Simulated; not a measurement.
CH5GeNO (SMILES C[O][Ge][NH2])

Input

```
crystal:
  periodic: [false, false, false]
  atoms:
    - symbol: C
      position_ang: [0.174338, 0.696629, -1.108842]
    - symbol: Ge
      position_ang: [1.171392, -1.336308, 0.648966]
    - symbol: "N"
      position_ang: [-0.380794, -0.793549, 1.443976]
    - symbol: O
      position_ang: [1.141096, -0.250807, -0.782121]
    - symbol: H
      position_ang: [0.454748, 1.192356, -2.053124]
    - symbol: H
      position_ang: [-0.828171, 0.248665, -1.256772]
    - symbol: H
      position_ang: [0.074924, 1.486841, -0.338611]
    - symbol: H
      position_ang: [-1.023698, -0.079549, 1.115769]
    - symbol: H
      position_ang: [-0.695336, -1.210578, 2.313659]
basis:
  gaussian: {orbitals: def2-TZVPD}
hamiltonian: {xc: {name: PBE0}}
output: {forces: true, orbitals: {seedname: orbitals}}
```

Command:

```sh
dft run input.yaml --threads 2 --pin off --max-ram 5220MiB --events-out events.jsonl --progress --plain --runs-dir runs
```

Geometry: PBE0-D4/def2-SVP.

Level of theory: isolated molecule in a Gaussian basis; Kohn-Sham density functional theory, functional PBE0.

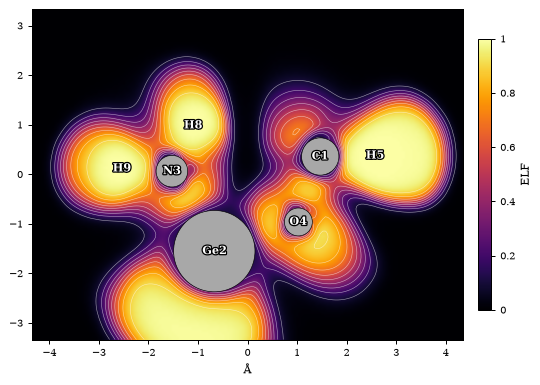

Figure 1. Electron localisation function on the plane of atoms C1, O4 and Ge2. Grey discs cover the atomic cores.

> Describe what can be read from this map.

- The plane passes through C, Ge, N, O and H nuclei.
- C–O (1.39 Å): the ELF peaks at about 0.85 between the atoms, as expected for a polar covalent bond.
- Ge–O (1.80 Å): the ELF peaks at about 0.85 in the valence shell of O, 0.6 Å from its nucleus, and is about 0.35 at the midpoint.
- Ge–N (1.83 Å): the ELF peaks at about 0.90 in the valence shell of N, 0.6 Å from its nucleus, and is about 0.45 at the midpoint.
- N–H (1.01 Å): the ELF climbs to about 1 towards the hydrogen, as it does in any bond to H (an ordinary covalent bond to hydrogen).
- C–H (1.10 Å): the ELF climbs to about 1 towards the hydrogen; an ordinary covalent bond to hydrogen.
- The ELF also peaks beside O4, away from the bonds: lone-pair regions.

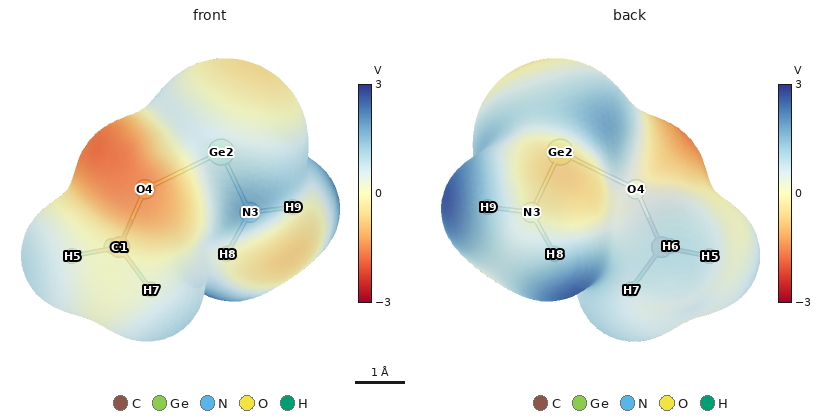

Figure 2. The electrostatic potential painted on the density surface at 0.004 e/bohr³, seen from the front and from behind; red is negative and blue positive.

> Describe the electrostatic potential map.

The most negative region (about −1.7 V, or −39 kcal/mol for a unit charge) lies over O4, the most positive (about +2.6 V, or +60 kcal/mol for a unit charge) over H8 and H9. O4 is a likely acceptor of a hydrogen bond.

> How polar is the molecule by this calculation?

Its dipole moment is 2.19 D.

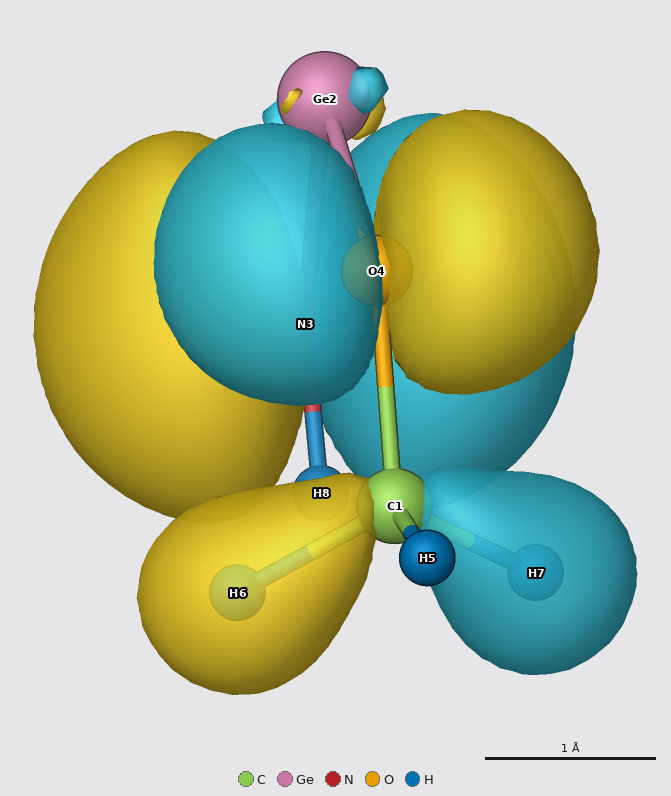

Figure 3. The HOMO−1 at ±0.1 Å⁻³ᐟ² (yellow and cyan are the two phases), seen at an oblique angle.

> What is the character of this orbital?

It lies mainly on N3 (about 45 %), O4 (about 30 %) and Ge2 (about 10 %); largely a combination of lone pairs on N3 and O4. Its energy is −7.68 eV.

Run time: the run behind this (9 atoms in its input) took 6.6 s of wall time on 2 threads of Arm Neoverse V2. The host was shared, so the time is rough. The program was a development build.
